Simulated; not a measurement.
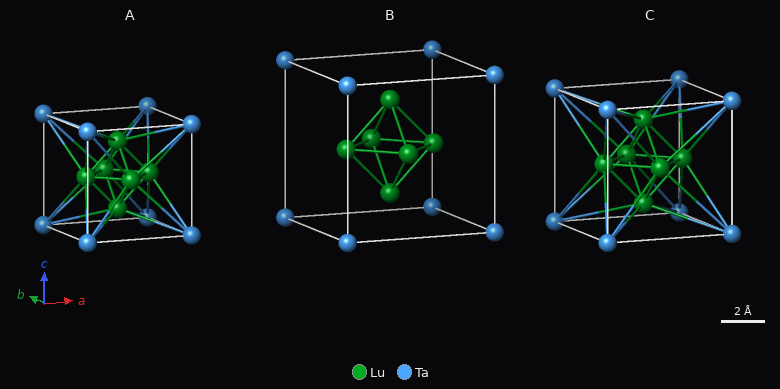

3 geometries from one relaxation of solid Lu$_{6}$Ta (a generated structure, set up in Pm-3m) (coarse preliminary run), in shuffled order. The picture is a ball-and-stick view of the cell of the calculation, seen slightly off an axis.

Method: DFT PBE, scalar-relativistic, plane waves, PAW. Set-up: plane-wave cutoff 420 eV; k-point mesh 4 × 4 × 4; occupations gaussian; smearing width 0.1 eV; no spin polarisation; cell and atoms relaxed; force threshold 0.04 eV/Å; at most 70 steps.

Question: Order the frames from highest to lowest energy.

Answer: A, C, B. They are steps 0, 4, 15, at +3403 meV per atom, +496 meV per atom relative to the last. The energy falls by 3403 meV per atom in 13 accepted moves (15 points after the start). Largest force component: 8.1 eV/Å at the start, 0.0097 eV/Å at the end. The pressure goes from 74.80 to 0.27 GPa. The SCF was repeated twice at an unchanged geometry on a basis and grid sized afresh for the cell, which shifted the energy by 146 meV per atom at most. The largest moves relative to the cell, 0.044 Å, are those of Lu atoms. Ta stays in place. Cell: a = b = c 5.276 → 7.457 Å (+41.4 %). Volume +182.4 %. Among the contacts that change: Lu–Ta 3.873 → 5.487 Å, Lu–Lu 3.192 → 4.424 Å, Lu–Lu 2.084 → 3.033 Å, Lu–Lu 2.257 → 3.128 Å. Near contacts open, among them: Lu–Ta (3.87 → 5.49 Å). The space group stays Pm-3m (No. 221).

Time and hardware: the PBE cell relaxation behind this (7 atoms in its input) needed 11 min of wall time on one thread of Intel Xeon at 2.5 GHz (Skylake/Cascade Lake), with a peak memory of 0.8 GiB. The command was `dft run input.yaml --threads 1 --pin off --max-ram 2560MiB --backend cpu --events-out ev --progress --plain --runs-dir out`. The host was shared, and the program was a development build.
